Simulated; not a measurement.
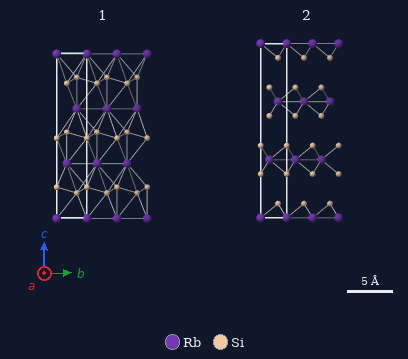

Two geometries of crystalline RbSi₂ (built on the 3R molybdenite_160 type) (coarse preliminary run), drawn at one scale. One is the start of a relaxation, the other its converged end. Style: ball-and-stick. Shown: the conventional cell (3 times the calculation's cell), repeated 1 × 3 × 1 with one cell outlined, along the a axis. Lengths and directions refer to the drawn axes.

Theory: DFT PBE, scalar-relativistic, plane waves, PAW. Settings: plane-wave cutoff 420 eV; k-point mesh 6 × 6 × 6; occupations gaussian; smearing width 0.1 eV; no spin polarisation; cell and atoms relaxed; force threshold 0.04 eV/Å; at most 70 steps.

Which of the two is the end point?

Answer. Structure 1 is the relaxed one. Case: 3R molybdenite type (R3m, No. 160). A Si atom moves most relative to the cell: 1.29 Å along +c. By element the largest moves are Si 1.29 Å, Rb 0.08 Å. The drawn cell changes as follows: a = b 3.404 → 3.955 Å (+16.2 %), c 19.770 → 18.670 Å (−5.6 %); the volume changes by +27.5 %. Some distances before and after: Si–Si 3.891 → 2.377 Å, Rb–Si 4.974 → 3.560 Å, Rb–Si 5.348 → 4.033 Å, Rb–Si 2.545 → 3.690 Å. New near contacts form: Rb–Si (4.97 → 3.56 Å), Si–Si (3.89 → 2.38 Å). Bond angles that change, for instance: Rb–Si–Rb 84.0° → 64.8°, Rb–Si–Rb 84.0° → 68.6°. The space group stays R3m (No. 160). The energy falls by 3027 meV per atom in 13 accepted moves (14 points after the start). Largest force component: 5.3 eV/Å at the start, 0.022 eV/Å at the end. Pressure: 26.14 GPa at the start and 0.13 GPa at the end. The SCF was repeated once at an unchanged geometry on a basis and grid sized afresh for the cell, which shifted the energy by 4.0 meV per atom at most.

Run time: the PBE cell relaxation behind this (3 atoms in its input) took 71 s of wall time on one thread of Intel Xeon Platinum 8259CL (Skylake/Cascade Lake), with a peak memory of 0.44 GiB. Command: `dft run input.yaml --threads 1 --pin off --max-ram 2560MiB --backend cpu --events-out ev --progress --plain --runs-dir out`. The host was shared, and the program was a development build.
